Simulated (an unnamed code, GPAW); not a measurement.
# Geometry or basis: what sets the conductance of BN in line between two Ir chains, part 4 of 4

Aim: the conductance of BN in line between two Ir chains after relaxation, and whether geometry, basis or functional moves it most.

GPAW 26.7.0 and the unnamed code; unnamed-code plane waves; relaxation of the junction with the lead ends held; PAW set soft_1 (the session's first sound run).

So far, transmission at the Fermi level (one spin): step 3 (plane waves, PBE) 1.27; step 5 (single-zeta polarised basis, PBE, GPAW) 1.37; step 6 (minimal basis, PBE, GPAW) 1.43; step 7 (revPBE in the dzp basis: xc = "revPBE") 1.36; step 8 (without the relaxation: geometry = "as built", PBE, GPAW) 1.65.

## 10. Comparison (continued)

Ladder, by row:

```
      step    code  T at the Fermi level (sum over the listed spins)  conductance (G0)  r.m.s. T(E) from the first  wall time (s)  peak memory (GiB)  threads
    pw-pbe  unnamed                                            1.275              1.27                           0          222.6              4.841        4
       dzp    GPAW                                             1.373             1.371                     0.06038              -                  -        1
       szp    GPAW                                             1.368             1.376                     0.09091              -                  -        1
        sz    GPAW                                             1.429             1.435                     0.08869              -                  -        1
dzp-revPBE    GPAW                                             1.363             1.362                     0.05751              -                  -        1
   asbuilt    GPAW                                             1.648             1.647                      0.7309              -                  -        1
```

Table of transmission, zone mean, sum over the listed spins by energy, zero at the Fermi level:

```
energy (eV)  pw-pbe      dzp      szp       sz  dzp-revPBE  asbuilt
     -2.000   0.850    0.865    0.876    0.874       0.870    0.988
     -1.500   0.783    0.793    0.775    0.766       0.798     1.16
     -1.250   0.880    0.835    0.831    0.850       0.839     1.25
     -1.000   0.824    0.818    0.844    0.867       0.818     1.34
     -0.500    1.33     1.32     1.31     1.38        1.32     1.50
      0.000    1.27     1.37     1.37     1.43        1.36     1.65
      0.100    1.28     1.39     1.44     1.49        1.38     1.66
      0.500   0.991     1.00    0.977     1.04       0.996     1.61
      1.000   0.211    0.150    0.119    0.135       0.151     1.47
      1.500  0.0282   0.0310   0.0353   0.0368      0.0304     1.33
      2.000  0.0261  0.00356  0.00296  0.00402     0.00405   0.0502
```

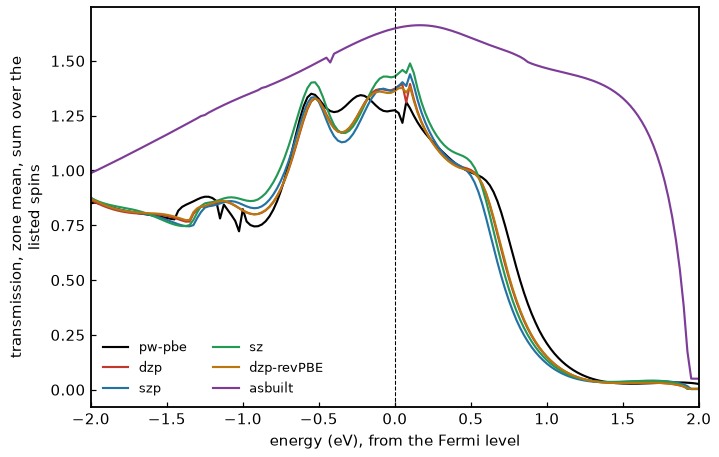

Transmission, zone mean, sum over the listed spins against energy.

## 11. A varied run

One more run, with changed settings.

This step: GPAW LCAO, PAW setups; Landauer transmission from Green's functions with principal layers (ASE), zero bias (GPAW 26.7.0).

The input, run.py:

```python
import json
import numpy as np
from ase import Atoms
from ase.transport.calculators import TransportCalculator
from gpaw import GPAW, FermiDirac
from gpaw.lcao.tools import get_lcao_hamiltonian
from scipy.linalg import eigh

# The junction with lead layers at both ends, along the third cell vector
device = Atoms(
    ['Ir', 'Ir', 'Ir', 'Ir', 'Ir', 'Ir', 'Ir', 'Ir', 'B', 'N', 'Ir', 'Ir', 'Ir', 'Ir', 'Ir', 'Ir', 'Ir', 'Ir'],
    positions=[
        [4.50000, 4.50000, 1.15000],
        [4.50000, 4.50000, 3.45000],
        [4.50000, 4.50000, 5.75000],
        [4.50000, 4.50000, 8.05000],
        [4.50000, 4.50000, 10.35000],
        [4.50000, 4.50000, 12.65000],
        [4.49616, 3.94349, 14.96087],
        [4.52457, 5.05135, 17.08441],
        [4.51240, 4.57032, 19.06711],
        [4.50999, 4.48394, 20.42888],
        [4.48979, 4.32633, 22.29301],
        [4.58749, 5.23402, 24.42199],
        [4.50000, 4.50000, 26.77500],
        [4.50000, 4.50000, 29.07500],
        [4.50000, 4.50000, 31.37500],
        [4.50000, 4.50000, 33.67500],
        [4.50000, 4.50000, 35.97500],
        [4.50000, 4.50000, 38.27500]],
    cell=[[9.0, 0.0, 0.0], [0.0, 9.0, 0.0], [0.0, 0.0, 39.425]],
    pbc=True)

# One principal layer of the lead: the first 5 atoms of the device
lead = Atoms(
    ['Ir', 'Ir', 'Ir', 'Ir', 'Ir'],
    positions=[
        [4.50000, 4.50000, 1.15000],
        [4.50000, 4.50000, 3.45000],
        [4.50000, 4.50000, 5.75000],
        [4.50000, 4.50000, 8.05000],
        [4.50000, 4.50000, 10.35000]],
    cell=[[9.0, 0.0, 0.0], [0.0, 9.0, 0.0], [0.0, 0.0, 11.5]],
    pbc=True)

settings = dict(mode='lcao', basis='dzp', xc='PBE', h=0.18,
                occupations=FermiDirac(0.1), maxiter=75,
                mixer=dict(beta=1.0, nmaxold=1, weight=1.0),
                convergence=dict(density=0.0001))
energies = np.arange(-2, 2 + 1e-9, 0.025)
eta = 0.0001
n1, n2 = 1, 1
# k and -k transmit alike, so half of the mesh across the current serves
mesh = [(i, j) for i in range(n1) for j in range(n2) if (i, j) <= (-i % n1, -j % n2)]
weights = np.array([1 if (i, j) == (-i % n1, -j % n2) else 2 for i, j in mesh]) / (n1 * n2)

# [... helper functions left out ...]
fermi_lead = ground_state(lead, (1, 1, 10), 'lead.txt')
fermi_device = ground_state(device, (1, 1, 2), 'device.txt')
# [... loop over the mesh left out, but for ...]
        # Shift the lead onto the potential of the device's first layer
        shift = ((H[:, 0, 0] - H0[:, 0, 0]) / S0[0, 0]).real.mean()
# [...]
kT = 8.617333e-5 * 300
bias = [0.1, 0.2, 0.5, 1.0, 1.5, 2.0]
# [... integrals and printing left out ...]
```

The run is started by

```sh
$ OMP_NUM_THREADS=1 OPENBLAS_NUM_THREADS=1 python run.py
```

The program printed:

```text
gpaw.KohnShamConvergenceError
```

No converged result was reached; the numbers in the log don't describe the system.

The fault put into the input: mixing far too strong, under a cap of 75 iterations, which ended the run (beta = 1.0, nmaxold = 1 and weight = 1.0).

## 12. Outcome

```
conductance                                        : 1.37 G₀
transmission at the Fermi level, mean of the spins : 1.37
```

In the dzp basis the junction conducts 1.37 G₀ at 300 K, with T = 1.37 a spin at the Fermi level; the sz basis reaches that conductance within 10 %. Relaxation moved atoms by up to 0.74 Å and took the conductance from 1.65 to 1.37 G₀, as a ratio a larger change than the step from dzp to the minimal basis. Plane waves (PBE) give T = 1.27 there. At the Fermi level the three most open eigenchannels pass 0.68, 0.65 and 0.041. Measured against the first run (pw-pbe), the nearest curve is that of dzp-revPBE (r.m.s. 0.058) and the farthest that of asbuilt (0.73). The leads kept an estimated spacing and the cell its length, so the junction may be under some tension or compression. The run had no spin polarisation, so a magnetic state, which chains and small molecules with open shells often have, wasn't tested. Spin-orbit coupling is left out, which matters for the heavy atoms here. An evenly spaced straight chain is an idealisation: free chains tend to dimerise, zigzag or, where a band edge lies near the Fermi level, turn magnetic. The currents use the zero-bias T(E) throughout, which holds only while the bias is small against the distance to the nearest feature. The thermopower isn't quoted: it samples T(E) farther from the Fermi level than the conductance does, and the energy grid wasn't tested for it.

[Logs are printed without paths, hosts, clocks, repeated set-up lines and the standing remarks that a program may print on its own settings, such as how far it seeks lower states.]

[Hosts, paths, dates, database ids (printed as entryN), source tags and the programs' standing remarks are cut or masked in the printed files.]
